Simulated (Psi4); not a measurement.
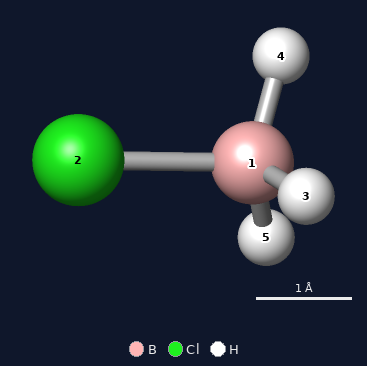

Figure 1. The structure (ball-and-stick view, seen at a tilt; atoms are numbered from 1 in the order of the input).

**Run report: BH3Cl, single-point calculation**

- system: BH3Cl, multiplicity 2
- method: HF/cc-pVTZ, UHF (Psi4 1.11)

The geometry comes from this level: GFN2-xTB.

### The input (job.inp)
```
memory 1.6 GB

molecule mol {
  0 2
  B     -0.001280     0.001630    -0.167010
  Cl     0.013600    -0.021140     1.707330
  H      1.152300     0.011380    -0.522240
  H     -0.586640     1.005700    -0.497000
  H     -0.577980    -0.997580    -0.521080
  symmetry c1
  no_reorient
  no_com
}

set basis cc-pVTZ
set reference uhf
set puream true
set e_convergence 1e-09
set d_convergence 1e-08
set scf_type pk
set maxiter 200

energy('scf')
```

Hardware: 1 thread of Intel Xeon @ 2.90GHz (Ice Lake), 128 GiB of memory available, shared host.

Launched with:
```bash
psi4 -i job.inp -o job.out -n 1
```

### Output
```
Psi4 1.11 release

   => Loading Basis Set <=

    Name: CC-PVTZ
    Role: ORBITAL
    Keyword: BASIS

         ---------------------------------------------------------
                                   SCF
                              UHF Reference
                        1 Threads,   1525 MiB Core
         ---------------------------------------------------------

  ==> Geometry <==

    Molecular point group: c1
    Full point group: C1

    Geometry (in Angstrom), charge = 0, multiplicity = 2:

       Center              X                  Y                   Z               Mass
    ------------   -----------------  -----------------  -----------------  -----------------
         B           -0.001280000000     0.001630000000    -0.167010000000    11.009305360000
         CL           0.013600000000    -0.021140000000     1.707330000000    34.968852682000
         H            1.152300000000     0.011380000000    -0.522240000000     1.007825032230
         H           -0.586640000000     1.005700000000    -0.497000000000     1.007825032230
         H           -0.577980000000    -0.997580000000    -0.521080000000     1.007825032230

  Running in c1 symmetry.

  Rotational constants: A =      4.16818  B =      0.16042  C =      0.16042 [cm^-1]
  Rotational constants: A = 124958.88077  B =   4809.40452  C =   4809.35204 [MHz]
  Nuclear repulsion =   42.139721438069571

  Charge       = 0
  Multiplicity = 2
  Electrons    = 25
  Nalpha       = 13
  Nbeta        = 12

  ==> Algorithm <==

  SCF Algorithm Type is PK.
  DIIS enabled.
  MOM disabled.
  Fractional occupation disabled.
  Guess Type is SAD.
  Energy threshold   = 1.00e-09
  Density threshold  = 1.00e-08
  Integral threshold = 1.00e-12

  ==> Primary Basis <==

  Basis Set: CC-PVTZ
    Blend: CC-PVTZ
    Number of shells: 40
    Number of basis functions: 106
    Number of Cartesian functions: 119
    Spherical Harmonics?: true
    Max angular momentum: 3

  ==> Integral Setup <==

  Using in-core PK algorithm.
   Calculation information:
      Number of atoms:                   5
      Number of AO shells:              40
      Number of primitives:            110
      Number of atomic orbitals:       119
      Number of basis functions:       106

      Integral cutoff                 1.00e-12
      Number of threads:                 1

  Performing in-core PK
  Using 32165912 doubles for integral storage.
  We computed 336487 shell quartets total.
  Whereas there are 336610 unique shell quartets.

  ==> DiskJK: Disk-Based J/K Matrices <==

    J tasked:                  Yes
    K tasked:                  Yes
    wK tasked:                  No
    Memory [MiB]:             1144
    Schwarz Cutoff:          1E-12

  Minimum eigenvalue in the overlap matrix is 2.0031737514E-03.
  Reciprocal condition number of the overlap matrix is 3.3451656440E-04.
    Using symmetric orthogonalization.

  ==> Pre-Iterations <==

  SCF Guess: Superposition of Atomic Densities via on-the-fly atomic UHF (no occupation information).

   -------------------------
    Irrep   Nso     Nmo
   -------------------------
     A        106     106
   -------------------------
    Total     106     106
   -------------------------

  ==> Iterations <==

                        Total Energy        Delta E     RMS |[F,P]|

   @UHF iter SAD:  -485.36861435830110   -4.85369e+02   0.00000e+00
   @UHF iter   1:  -485.82496168055872   -4.56347e-01   1.77838e-03 ADIIS/DIIS
   @UHF iter   2:  -485.85138729966820   -2.64256e-02   6.76932e-04 ADIIS/DIIS
   @UHF iter   3:  -485.85633812283953   -4.95082e-03   3.55085e-04 ADIIS/DIIS
   @UHF iter   4:  -485.85825987478216   -1.92175e-03   1.62417e-04 ADIIS/DIIS
   @UHF iter   5:  -485.85939104625629   -1.13117e-03   1.35476e-04 ADIIS/DIIS
   @UHF iter   6:  -485.86036296361050   -9.71917e-04   1.21022e-04 ADIIS/DIIS
   @UHF iter   7:  -485.86206533353322   -1.70237e-03   8.15484e-05 DIIS
   @UHF iter   8:  -485.86292040973507   -8.55076e-04   3.66397e-05 DIIS
   @UHF iter   9:  -485.86282245486291    9.79549e-05   5.35934e-05 DIIS
   @UHF iter  10:  -485.86294610863609   -1.23654e-04   1.64108e-05 DIIS
   @UHF iter  11:  -485.86295712603157   -1.10174e-05   9.69140e-06 DIIS
   @UHF iter  12:  -485.86296128452062   -4.15849e-06   5.97954e-06 DIIS
   @UHF iter  13:  -485.86296399137154   -2.70685e-06   3.00295e-06 DIIS
   @UHF iter  14:  -485.86296516374370   -1.17237e-06   1.00417e-06 DIIS
   @UHF iter  15:  -485.86296524244000   -7.86963e-08   5.27795e-07 DIIS
   @UHF iter  16:  -485.86296525413729   -1.16973e-08   3.29936e-07 DIIS
   @UHF iter  17:  -485.86296526122021   -7.08292e-09   3.11991e-07 DIIS
   @UHF iter  18:  -485.86296526700261   -5.78240e-09   3.09311e-07 DIIS
   @UHF iter  19:  -485.86296527204269   -5.04008e-09   3.09170e-07 DIIS
   @UHF iter  20:  -485.86296527636927   -4.32658e-09   3.09070e-07 DIIS
   @UHF iter  21:  -485.86296528444836   -8.07910e-09   3.08970e-07 DIIS
   @UHF iter  22:  -485.86296541439890   -1.29951e-07   3.06822e-07 DIIS
   @UHF iter  23:  -485.86296577234759   -3.57949e-07   3.11317e-07 DIIS
   @UHF iter  24:  -485.86296579147347   -1.91259e-08   3.17851e-07 DIIS
   @UHF iter  25:  -485.86296660407680   -8.12603e-07   7.12556e-07 DIIS
   @UHF iter  26:  -485.86296697093275   -3.66856e-07   1.41445e-06 DIIS
   @UHF iter  27:  -485.86296700522450   -3.42918e-08   1.45010e-06 DIIS
   @UHF iter  28:  -485.86296682643086    1.78794e-07   1.15307e-06 DIIS
   @UHF iter  29:  -485.86296758878990   -7.62359e-07   1.85852e-06 DIIS
   @UHF iter  30:  -485.86296809694602   -5.08156e-07   2.57274e-06 DIIS
   @UHF iter  31:  -485.86296771519221    3.81754e-07   7.24121e-07 DIIS
   @UHF iter  32:  -485.86296869402332   -9.78831e-07   5.14192e-06 DIIS
   @UHF iter  33:  -485.86296875721195   -6.31886e-08   6.77298e-06 DIIS
   @UHF iter  34:  -485.86296805442151    7.02790e-07   1.17911e-05 DIIS
   @UHF iter  35:  -485.86296863185817   -5.77437e-07   4.83526e-06 DIIS
   @UHF iter  36:  -485.86296852526982    1.06588e-07   1.75946e-06 DIIS
   @UHF iter  37:  -485.86296896701197   -4.41742e-07   6.54305e-07 DIIS
   @UHF iter  38:  -485.86296942061824   -4.53606e-07   7.14992e-07 DIIS
   @UHF iter  39:  -485.86296972196254   -3.01344e-07   4.63491e-06 DIIS
   @UHF iter  40:  -485.86296991526024   -1.93298e-07   1.63236e-06 DIIS
   @UHF iter  41:  -485.86296996442570   -4.91655e-08   7.17459e-07 DIIS
   @UHF iter  42:  -485.86296997198139   -7.55568e-09   6.99075e-08 DIIS
   @UHF iter  43:  -485.86296997173110    2.50282e-10   1.68754e-07 DIIS
   @UHF iter  44:  -485.86296997194245   -2.11344e-10   9.97633e-08 DIIS
   @UHF iter  45:  -485.86296997202953   -8.70841e-11   4.47583e-08 DIIS
   @UHF iter  46:  -485.86296997205073   -2.12026e-11   1.28991e-08 DIIS
   @UHF iter  47:  -485.86296997205199   -1.25056e-12   2.21167e-09 DIIS
  Energy and wave function converged.

  ==> Post-Iterations <==

   @Spin Contamination Metric:   1.642078277E-02
   @S^2 Expected:                7.500000000E-01
   @S^2 Observed:                7.664207828E-01
   @S   Expected:                5.000000000E-01
   @S   Observed:                5.000000000E-01

    Orbital Energies [Eh]
    ---------------------

    Alpha Occupied:

       1A   -104.947354     2A    -10.670424     3A     -8.153886
       4A     -8.132261     5A     -8.131374     6A     -7.580855
       7A     -1.208945     8A     -0.737839     9A     -0.636782
      10A     -0.575526    11A     -0.552892    12A     -0.470964
      13A     -0.442394

    Alpha Virtual:

      14A      0.157660    15A      0.212306    16A      0.219863
      17A      0.222231    18A      0.283254    19A      0.290489
      20A      0.312389    21A      0.349618    22A      0.412598
      23A      0.436646    24A      0.475365    25A      0.482186
      26A      0.493048    27A      0.532805    28A      0.540310
      29A      0.607707    30A      0.610710    31A      0.660689
      32A      0.802537    33A      0.827690    34A      0.852355
      35A      0.891709    36A      0.919078    37A      0.925609
      38A      1.001867    39A      1.121821    40A      1.125728
      41A      1.133792    42A      1.205740    43A      1.410072
      44A      1.424287    45A      1.521650    46A      1.522501
      47A      1.699263    48A      1.723073    49A      1.731508
      50A      1.854610    51A      1.938159    52A      1.947818
      53A      1.959364    54A      2.112710    55A      2.115051
      56A      2.181260    57A      2.187110    58A      2.197480
      59A      2.209726    60A      2.245596    61A      2.247890
      62A      2.256736    63A      2.296900    64A      2.317862
      65A      2.335425    66A      2.390851    67A      2.475802
      68A      2.521396    69A      2.571688    70A      2.587140
      71A      2.608009    72A      2.786574    73A      2.798063
      74A      2.798989    75A      2.939926    76A      2.960701
      77A      3.282791    78A      3.304004    79A      3.372413
      80A      3.546317    81A      3.693382    82A      3.707276
      83A      3.714531    84A      4.032247    85A      4.057735
      86A      4.060034    87A      4.229408    88A      4.274189
      89A      4.284010    90A      4.300430    91A      4.408819
      92A      4.425351    93A      4.556818    94A      4.573107
      95A      4.581339    96A      4.849235    97A      4.858231
      98A      4.863606    99A      4.962131   100A      5.169809
     101A      5.186283   102A      5.194082   103A      5.286868
     104A      5.293519   105A      5.388031   106A     11.213347

    Beta Occupied:

       1A   -104.936682     2A    -10.659446     3A     -8.126261
       4A     -8.125736     5A     -8.108256     6A     -7.581441
       7A     -1.110303     8A     -0.715641     9A     -0.558685
      10A     -0.529120    11A     -0.457819    12A     -0.429706

    Beta Virtual:

      13A     -0.090816    14A      0.160965    15A      0.216233
      16A      0.223840    17A      0.228688    18A      0.287356
      19A      0.290129    20A      0.322651    21A      0.355658
      22A      0.439673    23A      0.452602    24A      0.483088
      25A      0.503990    26A      0.522136    27A      0.562930
      28A      0.574734    29A      0.645924    30A      0.647709
      31A      0.673134    32A      0.816093    33A      0.855391
      34A      0.867604    35A      0.896191    36A      0.935439
      37A      0.936894    38A      1.008373    39A      1.131686
      40A      1.132818    41A      1.153990    42A      1.209306
      43A      1.425505    44A      1.426997    45A      1.527361
      46A      1.529028    47A      1.706993    48A      1.729830
      49A      1.731817    50A      1.859114    51A      1.940534
      52A      1.959470    53A      1.960314    54A      2.134319
      55A      2.134850    56A      2.189785    57A      2.203352
      58A      2.205865    59A      2.218068    60A      2.263805
      61A      2.264749    62A      2.286523    63A      2.341400
      64A      2.342124    65A      2.343795    66A      2.408268
      67A      2.528633    68A      2.539582    69A      2.600417
      70A      2.603921    71A      2.613154    72A      2.799400
      73A      2.802243    74A      2.803308    75A      2.956586
      76A      2.963626    77A      3.297339    78A      3.308244
      79A      3.378894    80A      3.551913    81A      3.700435
      82A      3.714586    83A      3.718496    84A      4.038554
      85A      4.062339    86A      4.064702    87A      4.237255
      88A      4.282870    89A      4.290190    90A      4.306823
      91A      4.417774    92A      4.429098    93A      4.563912
      94A      4.579206    95A      4.585218    96A      4.855185
      97A      4.862875    98A      4.866303    99A      4.966058
     100A      5.176417   101A      5.190039   102A      5.195864
     103A      5.293237   104A      5.297553   105A      5.405416
     106A     11.213433

    Final Occupation by Irrep:
              A
    DOCC [    12 ]
    SOCC [     1 ]
    NA   [    13 ]
    NB   [    12 ]

  @UHF Final Energy:  -485.86296997205199

   => Energetics <=

    Nuclear Repulsion Energy =             42.1397214380695715
    One-Electron Energy =                -752.4247932346663674
    Two-Electron Energy =                 224.4221018245447681
    Total Energy =                       -485.8629699720519852

  UHF NO Occupations:
  HONO-2 :   11  A 1.9965452
  HONO-1 :   12  A 1.9961518
  HONO-0 :   13  A 1.0000000
  LUNO+0 :   14  A 0.0038482
  LUNO+1 :   15  A 0.0034548
  LUNO+2 :   16  A 0.0003639
  LUNO+3 :   17  A 0.0002261

Computation Completed

Properties will be evaluated at   0.000000,   0.000000,   0.000000 [a0]

Properties computed using the SCF density matrix

 Multipole Moments:

 ------------------------------------------------------------------------------------
     Multipole            Electronic (a.u.)      Nuclear  (a.u.)        Total (a.u.)
 ------------------------------------------------------------------------------------

 L = 1.  Multiply by 2.5417464519 to convert [e a0] to [Debye]
 Dipole X            :         -0.4322567            0.4015290           -0.0307276
 Dipole Y            :          0.6935763           -0.6268788            0.0666975
 Dipole Z            :        -49.4422367           50.3597651            0.9175284
 Magnitude           :                                                    0.9204624

 ------------------------------------------------------------------------------------

	total time  =         11 seconds =       0.18 minutes

    Psi4 run time: 0:00:11.44
```

### Key numbers

| quantity | value |
| --- | --- |
| outcome | converged |
| total energy | −485.862970 hartree |
| basis functions | 106 |
| ⟨S²⟩ | 0.766 |
| dipole moment | 2.34 D |
| wall time | 13 s |
| peak memory | 0.64 GiB |
